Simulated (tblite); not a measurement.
# Frequency calculation, with input and output: C4H7BS3Si

C4H7BS3Si, SMILES CC(=S)C1=CSB([SiH3])S1, computed with GFN2-xTB harmonic vibrations, gas phase (tblite 0.8.0).

It belongs to a series of runs on one base structure; here: H on C replaced by C(S)CH3.

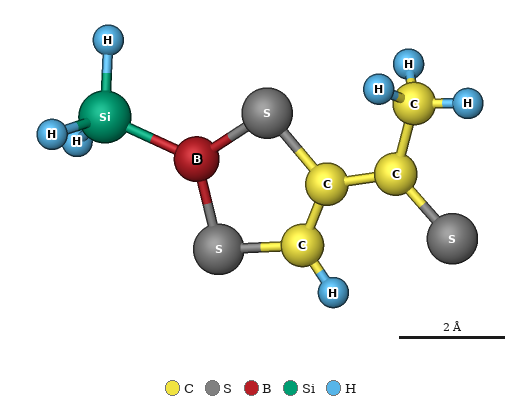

Figure 1. The structure (ball-and-stick view, seen at a tilt). Bond lengths as drawn: B–S 1.78 to 1.80 Å, B–Si 1.97 Å, C–C 1.36 to 1.49 Å, C–H 1.08 to 1.09 Å, C–S 1.64 to 1.77 Å and H–Si 1.47 Å.

The input:
```
{"job": {"kind": "ir", "xc": "GFN2-xTB", "basis": "xTB"}, "charge": 0, "multiplicity": 1}
C     -2.808803    -0.249105     1.119446
C     -2.266670     0.412753    -0.099152
S     -3.264986     1.150704    -1.171697
C     -0.846919     0.388789    -0.312648
C     -0.209723     0.955586    -1.368272
S      1.499844     0.838842    -1.491016
B      1.741109    -0.102253     0.028066
Si     3.501875    -0.679667     0.698709
S      0.201359    -0.428951     0.856304
H     -2.524143    -1.301709     1.134523
H     -3.891841    -0.166272     1.141339
H     -2.391306     0.213107     2.014854
H     -0.729264     1.482209    -2.149686
H      4.382107    -1.130556    -0.384369
H      4.204832     0.411194     1.385986
H      3.394930    -1.785729     1.656138
```

The first line tells a small driver script what to run in tblite; the rest is the geometry in Å.

Hardware: 1 CPU thread, shared host.

Launched with:
```bash
OMP_NUM_THREADS=1 python <driver script> task.json out
```

Output:
```
mode    cm-1     km/mol
  1     -24.4      0.05
  2      39.2      3.92
  3      72.9      0.08
  4      97.5      1.27
  5     141.1      1.19
  6     170.1      0.08
  7     173.5      1.36
  8     249.7      3.93
  9     300.7     18.05
 10     326.1      5.22
 11     359.1      2.34
 12     380.4      0.24
 13     448.4      4.31
 14     484.5     10.30
 15     490.1     45.76
 16     521.3     26.32
 17     537.1      0.00
 18     652.2      0.45
 19     769.3      5.65
 20     792.8     84.60
 21     801.8    122.04
 22     804.8     43.60
 23     808.4    683.41
 24     835.2     20.48
 25     887.2     20.23
 26     932.5      0.56
 27     982.9      6.26
 28    1008.1      3.92
 29    1145.3      5.33
 30    1215.4     49.93
 31    1261.8    124.04
 32    1382.5     29.08
 33    1449.3     12.19
 34    1452.1      0.17
 35    1493.3    211.37
 36    2228.8    293.24
 37    2245.8    243.59
 38    2246.1    334.10
 39    2989.1      4.08
 40    3003.9      8.93
 41    3057.1     11.12
 42    3119.3      2.41
```

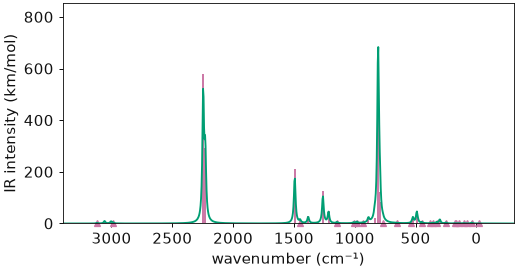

Figure 2. Harmonic infrared spectrum, unscaled: sticks (degenerate modes added up, dark ones marked on the axis) with a Lorentzian envelope of 16 cm⁻¹ full width, scaled to the tallest stick; imaginary modes are drawn at negative wavenumbers. 42 modes from 24i to 3119 cm⁻¹, 1 imaginary beyond 8i (24i cm⁻¹): not a clean minimum; so soft a mode can be a shallow saddle, an incomplete relaxation or noise of the force constants. The strongest line is at 808 cm⁻¹ (683 km/mol).

Key numbers:

```csv
quantity,value
outcome,converged
total energy,−675.9375 eV
zero-point energy,60.5520 kcal/mol
wall time,0.9 s
peak memory,0.18 GiB
```

Hardware used: one thread of Arm Neoverse V1. The machine was shared with other jobs.
